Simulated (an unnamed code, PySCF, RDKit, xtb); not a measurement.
**Solving CH2BrO+, step by step**

Only the formula CH2BrO+ is given (charge +1). Aim: find the structure of lowest free energy at 400 K, then its properties.

Plan: many cheap relaxations first (GFN2-xTB), then density-functional screening, relaxation at PBE0-D3(BJ)/def2-SVP, vibrations and a final energy. The numbers are computed, not measured.

4 further runs of the same task are left out: 4 set aside as unsound or not needed.

## (1) Drawing up candidates

All bonding patterns within simple valence rules are listed by program: one Lewis structure each, at most two rings and one unusual centre or charged pair. O–O, O–halogen and N–halogen bonds and N–N–N chains are not drawn. That gives 1 candidate.

```tsv
label	SMILES	spin
c191	O[CH+]Br	singlet
```

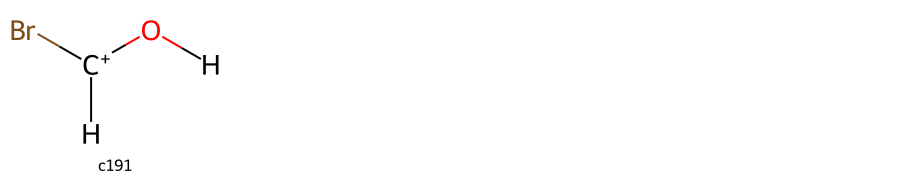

Structural formulas of the candidates.

Candidates are built by distance geometry, with a force field where one applies, in up to four conformers (letters a to d). 9 starts with atoms placed at random are added, to find patterns that the rules miss.

## (2) Search with GFN2-xTB

All 10 starts are relaxed the same way. One of them, c643 (atoms placed at random), in full:

start.xyz reads:

```xyz
5
c643
C      1.555260    -0.705380     1.132540
Br    -1.166590    -0.549580     0.397240
O     -0.041320     1.287040     1.528430
H      0.747950    -0.874350     0.204750
H      0.041950     0.624520     0.840650
```

Command:

```sh
xtb start.xyz --gfn 2 --opt --chrg 1
```

What it wrote (excerpt; [...] marks lines left out):

```text
* xtb version 6.7.1
[...]
          :  # basis functions                  20          :
[...]
          :  # electrons                        18          :
[...]
          :  Hamiltonian                  GFN2-xTB          :
[...]
          :  net charge                          1          :
          :  unpaired electrons                  0          :
[...]
   *** convergence criteria satisfied after 34 iterations ***
[...]
   *** GEOMETRY OPTIMIZATION CONVERGED AFTER 26 ITERATIONS ***
[...]
   *** convergence criteria satisfied after 3 iterations ***
[...]
         ::                     SUMMARY                     ::
         :::::::::::::::::::::::::::::::::::::::::::::::::::::
         :: total energy             -10.775852613260 Eh    ::
         :: gradient norm              0.000700953210 Eh/a0 ::
         :: HOMO-LUMO gap              2.701756510723 eV    ::
         ::.................................................::
         :: SCC energy               -10.844444517142 Eh    ::
         :: -> isotropic ES            0.139210741903 Eh    ::
         :: -> anisotropic ES         -0.005322645281 Eh    ::
         :: -> anisotropic XC          0.002768786331 Eh    ::
         :: -> dispersion             -0.001562869605 Eh    ::
         :: repulsion energy           0.068591903882 Eh    ::
         :: add. restraining           0.000000000000 Eh    ::
         :: total charge               1.000000000000 e     ::
         :::::::::::::::::::::::::::::::::::::::::::::::::::::
[...]
         9        2.0000           -0.6857285             -18.6596 (HOMO)
        10                         -0.5864408             -15.9579 (LUMO)
[...]
     #   Z          covCN         q      C6AA      α(0)
     1   6 C        2.699     0.239    23.003     7.850
     2  35 Br       0.961     0.209   179.313    21.591
     3   8 O        1.697    -0.098    15.804     5.367
     4   1 H        0.924     0.225     0.980     1.548
     5   1 H        0.802     0.425     0.442     1.044
[...]
     #   Z sym  total        # sym  WBO       # sym  WBO       # sym  WBO
 ---------------------------------------------------------------------------
     1   6 C    3.865 --     3 O    1.583     2 Br   1.382     4 H    0.896
     2  35 Br   1.624 --     1 C    1.382     3 O    0.211
     3   8 O    2.581 --     1 C    1.583     5 H    0.782     2 Br   0.211
     4   1 H    0.949 --     1 C    0.896
     5   1 H    0.820 --     3 O    0.782
 ---------------------------------------------------------------------------
[...]
molecular dipole:
                 x           y           z       tot (Debye)
 q only:        0.105      -0.006       1.522
   full:       -0.110      -0.113       1.445       3.695
molecular quadrupole (traceless):
[...]
          | TOTAL ENERGY              -10.775852613260 Eh   |
          | GRADIENT NORM               0.000700953210 Eh/α |
          | HOMO-LUMO GAP               2.701756510723 eV   |
           -------------------------------------------------
[...]
```

## (3) Distinct minima at GFN2-xTB

10 of the 10 relaxations converged; 1 ended on a minimum already found. 9 distinct structures remain:

```tsv
label	start	SMILES after	spin	energy (kcal/mol)	note
c643	random	O[CH+]Br	singlet	0.0	
c191a	drawn	O[CH+]Br	singlet	4.0	
c108	random	Br.C#[O+]	singlet	24.4	fell apart
c468	random	[H][H].[O+]#CBr	singlet	40.6	fell apart
c802	random	[OH][C][BrH] ‡	singlet	44.2	
c342	random	[BrH2].[C][O] ‡	singlet	51.5	H-bridged
c289	random	[CH2]1[O][Br]1 ‡	singlet	58.3	
c158	random	[C][Br].[OH2] ‡	singlet	111.9	fell apart
c525	random	[CH][Br][OH] ‡	singlet	117.4
```

‡ marks the bonded skeleton alone, with all bonds drawn single: no Lewis structure was assigned that passes a check against the bond lengths.

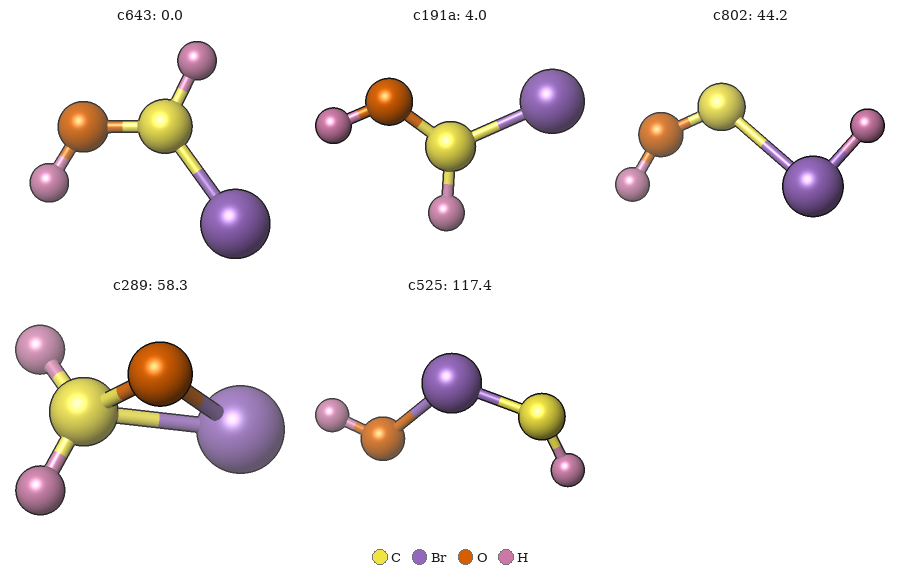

The 5 lowest minima that did not fall apart, with their GFN2-xTB energies in kcal/mol.

## (4) Single points on the low minima

A choice of the minima (the low ones first, few conformers of a pattern, up to a cap) and the lowest that fell apart get a single point at r2SCAN-D4/def2-SVP on the tight-binding geometry, and one at HF/STO-3G for comparison. The lowest singlets are also tried as triplets at the same geometry (label ending in t). The first, c643:

input.yaml reads:

```yaml
crystal:
  periodic: [false, false, false]
  atoms:
    - {symbol: C, position_ang: [0.441311, -0.364588, 0.741390]}
    - {symbol: Br, position_ang: [-1.166337, -1.040265, 0.212941]}
    - {symbol: O, position_ang: [0.637267, 0.775928, 1.191563]}
    - {symbol: H, position_ang: [1.325747, -1.013098, 0.659399]}
    - {symbol: H, position_ang: [-0.100738, 1.424273, 1.298317]}
basis:
  gaussian:
    orbitals: def2-SVP
total_charge: 1
hamiltonian:
  xc: r2scan
  dispersion: d4
scf:
  lower_state_search: off
```

Command:

```sh
dft run input.yaml --threads 1 --pin off --max-ram 2610MiB --events-out events.jsonl --progress --plain --runs-dir runs
```

What it wrote (excerpt; [...] marks lines left out):

```text
Warning: RAYON_NUM_THREADS=1 ignored (pool sized by the plan → 1); use --threads N
Functional definition: r2SCAN
  name "r2SCAN"
[...]
762 factors; their error is unknown
[...]
mean field -73141.13712158 eV, -2687.8872123748 hartree, gradient 4.2e-6 eV, S^2 0.000000; 0 other end points of the search recorded, 0 dependent functions left out
reference -73141.13712744 eV, -2687.8872125902 hartree; 25, 25 occupied and 45, 45 virtual orbitals, 762 factors
Total energy: -73141.15110829 eV, -2687.8877263767 hartree
Checks for a lower state left out: stability, starts, cluster_reference, orbital_swaps, neighbouring_geometries, increment
```

Wall time 2.3 s (1 thread of Intel Xeon at 2.50GHz (Skylake/Cascade Lake), shared host).

Relative energies in kcal/mol, each column from its lowest structure that stays in one piece:

```tsv
label	SMILES	spin	GFN2-xTB	HF/STO-3G	r2SCAN-D4/def2-SVP
c643	O[CH+]Br	singlet	0.0	0.7	0.0
c191a	O[CH+]Br	singlet	4.0	0.0	0.9
c108	Br.C#[O+]	singlet	24.4	52.2	32.7
c802	[OH][C][BrH] ‡	singlet	44.2	60.5	63.2
c289	[CH2]1[O][Br]1 ‡	singlet	58.3	59.0	77.1
c643t	O[CH+]Br	triplet	–	–	101.3
c802t	[OH][C][BrH] ‡	triplet	–	–	125.5
```

‡ marks the bonded skeleton alone, with all bonds drawn single: no Lewis structure was assigned that passes a check against the bond lengths.

## (5) Refinement at PBE0-D3(BJ)/def2-SVP

3 candidates are relaxed at PBE0-D3(BJ)/def2-SVP (chosen among the lowest in one piece). The first, c643:

Edit input.yaml of step 4 so:

```diff
@@ -9,9 +9,6 @@
 basis:
-  gaussian:
-    orbitals: def2-SVP
+  gaussian: {orbitals: def2-SVP}
 total_charge: 1
-hamiltonian:
-  xc: r2scan
-  dispersion: d4
-scf:
-  lower_state_search: off
+hamiltonian: {xc: {name: PBE0}, dispersion: d3bj}
+scf: {lower_state_search: "off"}
+relax: {f_tol: 0.003}
```

Command:

```sh
dft run input.yaml --threads 1 --pin off --max-ram 2610MiB --events-out events.jsonl --progress --plain --runs-dir runs
```

What it wrote (excerpt; [...] marks lines left out):

```text
Warning: RAYON_NUM_THREADS=1 ignored (pool sized by the plan → 1); use --threads N
[...]
Functional definition: PBE0
  name "PBE0"
[...]
745 factors; integrals over basis functions are off by at most 2.6e-4 eV
[...]
mean field -73131.48986370 eV, -2687.5326821868 hartree, gradient 3.4e-6 eV, S^2 0.000000; 0 other end points of the search recorded, 0 dependent functions left out
[...]
reference -73131.48988023 eV, -2687.5326827941 hartree; 25, 25 occupied and 45, 45 virtual orbitals, 745 factors
relax step   1: F+E_penalty+E_count = -73131.55646753 eV  Δ(F+E_penalty+E_count) = +0.000e0 eV  max|allowed force component| = 9.781e-1 eV/Å  Δτ_max = 0.0000 Å  (15 SCF iters, accepted)
[...]
relax step   6: F+E_penalty+E_count = -73131.58607631 eV  Δ(F+E_penalty+E_count) = -2.265e-6 eV  max|allowed force component| = 3.207e-3 eV/Å  Δτ_max = 0.0005 Å  (13 SCF iters, accepted)
[...]
relax step   7: F+E_penalty+E_count = -73131.58607649 eV  Δ(F+E_penalty+E_count) = -1.779e-7 eV  max|allowed force component| = 4.399e-4 eV/Å  Δτ_max = 0.0001 Å  (9 SCF iters, accepted)
Total energy: -73131.58609286 eV, -2687.5362185432 hartree
Atom 0 at     0.440020    -0.363869     0.741176 Å, force     0.000067    -0.000020    -0.000108 eV/Å
Atom 1 at    -1.156391    -1.001480     0.228742 Å, force    -0.000007    -0.000031     0.000095 eV/Å
Atom 2 at     0.654147     0.785228     1.197695 Å, force    -0.000125    -0.000110     0.000440 eV/Å
Atom 3 at     1.326509    -1.013744     0.659666 Å, force    -0.000001     0.000028    -0.000139 eV/Å
Atom 4 at    -0.127035     1.376115     1.276331 Å, force     0.000066     0.000132    -0.000288 eV/Å
Dipole moment:     0.400951     0.412403     0.220746 e Å
Checks for a lower state left out: stability, starts, cluster_reference, orbital_swaps, neighbouring_geometries, increment
```

Run time: 23 s. Hardware: 1 thread of Intel Xeon at 2.50GHz (Skylake/Cascade Lake), shared host.

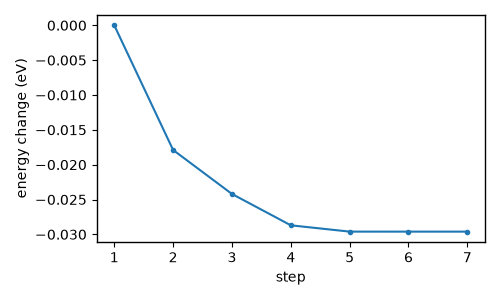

Energy along the run, all evaluated steps.

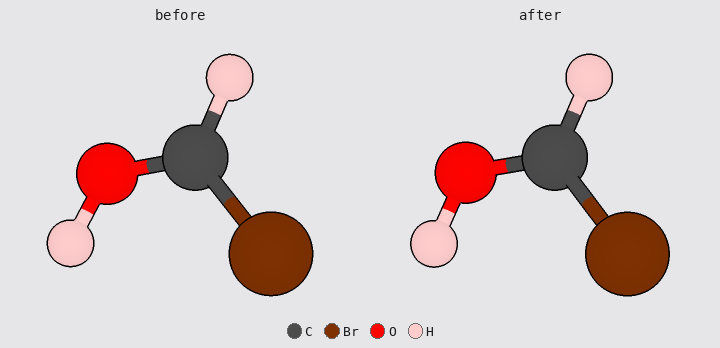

Before and after, at one scale.

After the run. Bond lengths: C1–Br2 1.794 Å, C1–O3 1.255 Å, C1–H4 1.102 Å, O3–H5 0.983 Å. Angles: Br2–C1–O3 125.5°, Br2–C1–H4 119.0°, O3–C1–H4 115.4°, C1–O3–H5 116.4°.

## (6) Ranking at PBE0-D3(BJ)/def2-SVP

```tsv
label	spin	r2SCAN-D4/def2-SVP (kcal/mol)	PBE0-D3(BJ)/def2-SVP, relaxed (kcal/mol)	time	note
c643	singlet	0.0	0.0	23 s	
c191a	singlet	0.9	0.9	23 s	
c802	singlet	63.2	58.9	33 s	fell apart ([BrH].[C][OH] ‡)
```

‡ marks the bonded skeleton alone, with all bonds drawn single: no Lewis structure was assigned that passes a check against the bond lengths.

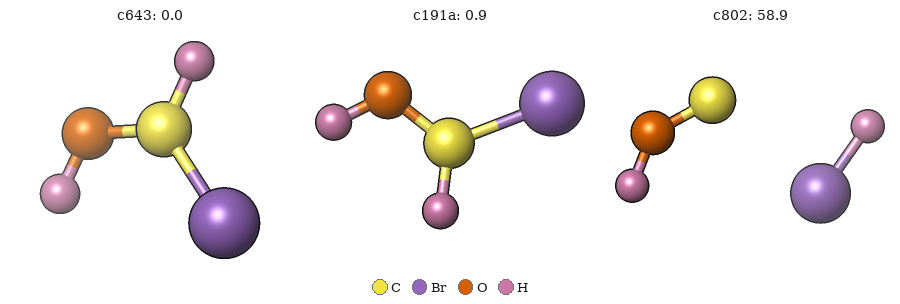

The relaxed structures, with energies at PBE0-D3(BJ)/def2-SVP in kcal/mol.

## (7) Harmonic analysis of the finalists

The lowest few in one piece go on as finalists (c802 drops out). Harmonic vibrations at PBE0-D3(BJ)/def2-SVP test each finalist and give the zero-point energy and the thermal terms. The first, c643:

input.yaml reads:

```yaml
basis:
  gaussian:
    orbitals: def2-SVP
crystal:
  periodic: [false, false, false]
  atoms:
    - {symbol: C, position_ang: [0.440020, -0.363869, 0.741176]}
    - {symbol: Br, position_ang: [-1.156391, -1.001480, 0.228742]}
    - {symbol: O, position_ang: [0.654147, 0.785228, 1.197695]}
    - {symbol: H, position_ang: [1.326509, -1.013744, 0.659666]}
    - {symbol: H, position_ang: [-0.127035, 1.376115, 1.276331]}
total_charge: 1
hamiltonian:
  xc: pbe0
  dispersion: d3bj
scf:
  lower_state_search: "off"
phonons: {}
```

Command:

```sh
dft run input.yaml --threads 1 --pin off --max-ram 2610MiB --events-out events.jsonl --progress --plain --runs-dir runs
```

What it wrote (excerpt; [...] marks lines left out):

```text
Warning: RAYON_NUM_THREADS=1 ignored (pool sized by the plan → 1); use --threads N
[... 2 set-up lines as earlier in the session ...]
[...]
746 factors; integrals over basis functions are off by at most 2.6e-4 eV
[...]
mean field -73131.51913935 eV, -2687.5337580471 hartree, gradient 3.4e-6 eV, S^2 0.000000; 0 other end points of the search recorded, 0 dependent functions left out
[...]
reference -73131.51915572 eV, -2687.5337586487 hartree; 25, 25 occupied and 45, 45 virtual orbitals, 746 factors
[...]
746 factors; integrals over basis functions are off by at most 2.6e-4 eV
mean field -73131.51896602 eV, -2687.5337516773 hartree, gradient 1.4e-6 eV, S^2 0.000000; 0 other end points of the search recorded, 0 dependent functions left out
[...]
reference -73131.51898239 eV, -2687.5337522787 hartree; 25, 25 occupied and 45, 45 virtual orbitals, 746 factors
[...]
746 factors; integrals over basis functions are off by at most 2.6e-4 eV
[...]
reference -73131.51914575 eV, -2687.5337582823 hartree; 25, 25 occupied and 45, 45 virtual orbitals, 746 factors
Total energy: -73131.58609308 eV, -2687.5362185514 hartree
Atom 0 at     0.440020    -0.363869     0.741176 Å, force     0.000059    -0.000051    -0.000125 eV/Å
Atom 1 at    -1.156391    -1.001480     0.228742 Å, force     0.000004    -0.000024     0.000101 eV/Å
Atom 2 at     0.654147     0.785228     1.197695 Å, force    -0.000129    -0.000094     0.000446 eV/Å
Atom 3 at     1.326509    -1.013744     0.659666 Å, force    -0.000003     0.000033    -0.000136 eV/Å
Atom 4 at    -0.127035     1.376115     1.276331 Å, force     0.000069     0.000135    -0.000286 eV/Å
Dipole moment:     0.400952     0.412403     0.220746 e Å
Vibrations: 405.16 744.41 769.13 1021.46 1175.89 1385.05 1613.79 3191.75 3637.62 cm⁻¹, zero-point energy 0.864434 eV
Checks for a lower state left out: stability, starts, cluster_reference, orbital_swaps, neighbouring_geometries, increment
```

Wall time 84 s (1 thread of Intel Xeon at 2.50GHz (Skylake/Cascade Lake), shared host).

## (8) Zero-point energy and free-energy terms

At 400 K and 1 atm, ideal gas, rigid rotor and harmonic oscillator:

```tsv
label	SMILES	spin	point group	lowest mode (cm⁻¹)	zero-point (kcal/mol)	G − E (kcal/mol)
c643	O[CH+]Br	singlet	Cs	405	19.9	-3.5
c191a	O[CH+]Br	singlet	Cs	417	19.9	-3.5
```

## (9) Last filter: a higher level

Each finalist gets a single point at CCSD(T)/def2-TZVPP.

c643, CCSD(T)/def2-TZVPP:

Edit input.yaml of step 7 so:

```diff
@@ -1,4 +1 @@
-basis:
-  gaussian:
-    orbitals: def2-SVP
 crystal:
@@ -11,8 +8,11 @@
     - {symbol: H, position_ang: [-0.127035, 1.376115, 1.276331]}
+basis:
+  gaussian:
+    orbitals: def2-TZVPP
 total_charge: 1
-hamiltonian:
-  xc: pbe0
-  dispersion: d3bj
-scf:
-  lower_state_search: "off"
-phonons: {}
+magnetization:
+  spin_polarized: false
+  initial_magnetization: 0
+correlation:
+  method: ccsd_t
+  frozen_orbitals: {Br: 9, O: 1, H: 0, C: 1}
```

Command:

```sh
dft run input.yaml --threads 1 --pin off --max-ram 2610MiB --events-out events.jsonl --progress --plain --runs-dir runs
```

What it wrote (excerpt; [...] marks lines left out):

```text
Warning: RAYON_NUM_THREADS=1 ignored (pool sized by the plan → 1); use --threads N
Functional definition: HF
  name "HF"
[...]
883 factors; integrals over basis functions are off by at most 1.1e-3 eV
[...]
mean field -73091.09451933 eV, -2686.0481806620 hartree, gradient 2.0e-6 eV, S^2 0.000000; 0 other end points of the search recorded, 0 dependent functions left out
11 core orbitals not correlated: weight in the atoms' cores, before any rotation towards them, 1.000 or more for the frozen orbitals, at most 0.000 for the correlated occupied ones
reference -73091.09451933 eV, -2686.0481806620 hartree; 14, 14 occupied and 113, 113 virtual orbitals, 883 factors
second order -17.83483447 eV of doubles, -0.00000000 eV of singles
cycle   1  -17.61424165 eV  change    2.2e-1 eV  update   1.1e-1
[...]
cycle  10  -18.17004557 eV  change    2.3e-5 eV  update   1.9e-5
perturbative correction -0.73963659 eV, -0.0271811432 hartree
Total energy: -73110.00420149 eV, -2686.7430986639 hartree
```

Run time: 50 s. Hardware: 1 thread of Intel Xeon at 2.50GHz (Skylake/Cascade Lake), shared host; peak memory 0.82 GiB.

## (10) c191a at CCSD(T)/def2-TZVPP

input.yaml reads:

```yaml
crystal:
  periodic: [false, false, false]
  atoms:
    - symbol: C
      position_ang: [0.104395, 0.887617, 0.946442]
    - symbol: Br
      position_ang: [0.225498, 2.605487, 1.409024]
    - symbol: O
      position_ang: [-0.863099, 0.188452, 1.345218]
    - symbol: H
      position_ang: [-0.849052, -0.744464, 1.043013]
    - symbol: H
      position_ang: [0.894663, 0.458886, 0.306411]
basis:
  gaussian:
    orbitals: def2-TZVPP
total_charge: 1
correlation:
  method: ccsd_t
  frozen_orbitals: {Br: 9, O: 1, H: 0, C: 1}
```

Command:

```sh
dft run input.yaml --threads 1 --pin off --max-ram 2610MiB --events-out events.jsonl --progress --plain --runs-dir runs
```

What it wrote (excerpt; [...] marks lines left out):

```text
Warning: RAYON_NUM_THREADS=1 ignored (pool sized by the plan → 1); use --threads N
[... 2 set-up lines as earlier in the session ...]
[...]
883 factors; integrals over basis functions are off by at most 7.6e-4 eV
[...]
mean field -73091.05053434 eV, -2686.0465642437 hartree, gradient 2.1e-6 eV, S^2 0.000000; 0 other end points of the search recorded, 0 dependent functions left out
11 core orbitals not correlated: weight in the atoms' cores, before any rotation towards them, 1.000 or more for the frozen orbitals, at most 0.000 for the correlated occupied ones
reference -73091.05053434 eV, -2686.0465642437 hartree; 14, 14 occupied and 113, 113 virtual orbitals, 883 factors
second order -17.83715266 eV of doubles, -0.00000000 eV of singles
cycle   1  -17.61943920 eV  change    2.2e-1 eV  update   1.1e-1
[...]
cycle  10  -18.17288408 eV  change    2.6e-5 eV  update   2.3e-5
perturbative correction -0.73601443 eV, -0.0270480315 hartree
Total energy: -73109.95943285 eV, -2686.7414534470 hartree
```

Run time: 57 s. Hardware: 1 thread of Intel Xeon at 2.50GHz (Skylake/Cascade Lake), shared host; peak memory 0.82 GiB.

## (11) Free energies and the winner

Energies in kcal/mol from c643; G adds the thermal terms to the CCSD(T)/def2-TZVPP energy. The columns left of the relaxed level are at the tight-binding geometries.

```tsv
label	SMILES	spin	GFN2-xTB	HF/STO-3G	r2SCAN-D4/def2-SVP	PBE0-D3(BJ)/def2-SVP	HF/def2-TZVPP	MP2/def2-TZVPP	CCSD(T)/def2-TZVPP	G	share at equilibrium	T1
c643	O[CH+]Br	singlet	0.0	0.0	0.0	0.0	0.0	0.0	0.0	0.0	77.6 %	0.016
c191a	O[CH+]Br	singlet	4.0	-0.7	0.9	0.9	1.0	1.0	1.0	1.0	22.4 %	0.016
```

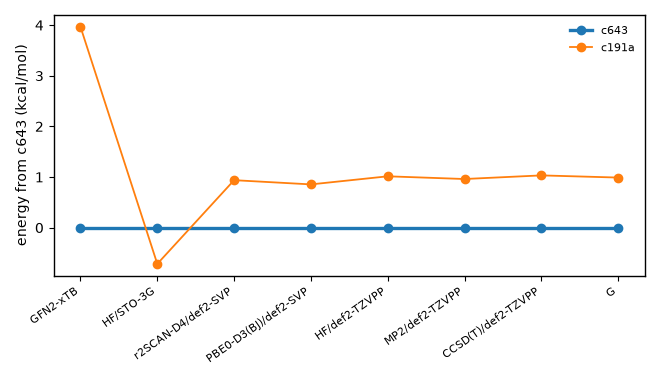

The finalists at each level, measured from c643.

Lowest found: c643, `O[CH+]Br`, a singlet of point group Cs. Bond lengths: C1–Br2 1.794 Å, C1–O3 1.255 Å, C1–H4 1.102 Å, O3–H5 0.983 Å. Angles: Br2–C1–O3 125.5°, Br2–C1–H4 119.0°, O3–C1–H4 115.4°, C1–O3–H5 116.4°.

```xyz
5

C     0.4400   -0.3639    0.7412
Br   -1.1564   -1.0015    0.2287
O     0.6541    0.7852    1.1977
H     1.3265   -1.0137    0.6597
H    -0.1270    1.3761    1.2763
```

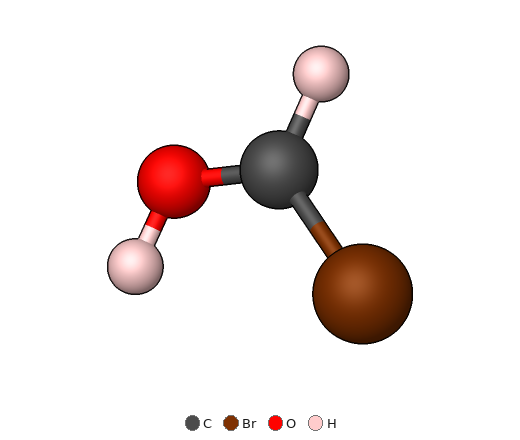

The lowest structure found, seen from a chosen angle (carbon dark grey, bromine brown, oxygen red, hydrogen pink).

## (12) Density, orbitals and dipole (PBE0/def2-TZVPD)

input.yaml reads:

```yaml
crystal:
  periodic: [false, false, false]
  atoms:
    - symbol: C
      position_ang: [0.440020, -0.363869, 0.741176]
    - symbol: Br
      position_ang: [-1.156391, -1.001480, 0.228742]
    - symbol: O
      position_ang: [0.654147, 0.785228, 1.197695]
    - symbol: H
      position_ang: [1.326509, -1.013744, 0.659666]
    - symbol: H
      position_ang: [-0.127035, 1.376115, 1.276331]
basis:
  gaussian: {orbitals: def2-TZVPD}
total_charge: 1
hamiltonian: {xc: {name: PBE0}}
output: {forces: true, orbitals: {seedname: orbitals}}
```

Command:

```sh
dft run input.yaml --threads 1 --pin off --max-ram 2610MiB --events-out events.jsonl --progress --plain --runs-dir runs
```

What it wrote (excerpt; [...] marks lines left out):

```text
Warning: RAYON_NUM_THREADS=1 ignored (pool sized by the plan → 1); use --threads N
[... 2 set-up lines as earlier in the session ...]
[...]
932 factors; their error is unknown
[...]
mean field -73143.69318095 eV, -2687.9811458241 hartree, gradient 1.4e-5 eV, S^2 0.000000; 0 other end points of the search recorded, 0 dependent functions left out
[...]
reference -73143.69320725 eV, -2687.9811467906 hartree; 25, 25 occupied and 127, 127 virtual orbitals, 932 factors
Total energy: -73143.69320725 eV, -2687.9811467906 hartree
Atom 0 at     0.440020    -0.363869     0.741176 Å, force     0.260522    -0.222521    -0.035563 eV/Å
Atom 1 at    -1.156391    -1.001480     0.228742 Å, force     0.001685     0.000877     0.000722 eV/Å
Atom 2 at     0.654147     0.785228     1.197695 Å, force    -0.050927     0.099559     0.027876 eV/Å
Atom 3 at     1.326509    -1.013744     0.659666 Å, force    -0.297870     0.229755     0.031398 eV/Å
Atom 4 at    -0.127035     1.376115     1.276331 Å, force     0.086590    -0.107671    -0.024433 eV/Å
Dipole moment:     0.408909     0.397287     0.216625 e Å
```

It took 9 s on 1 thread of Intel Xeon at 2.50GHz (Skylake/Cascade Lake), shared host.

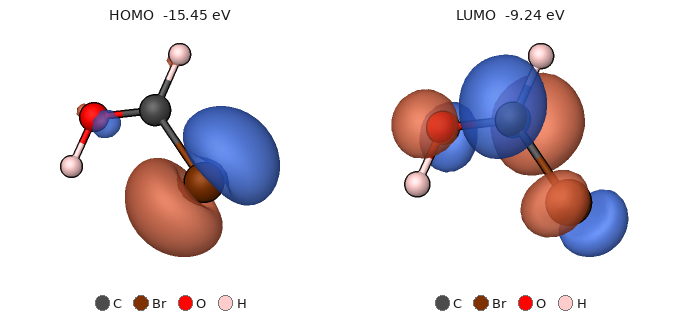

Frontier orbitals of this run, surfaces at ±0.2 Å^-3/2.

(Continued in part 2 of 2.)
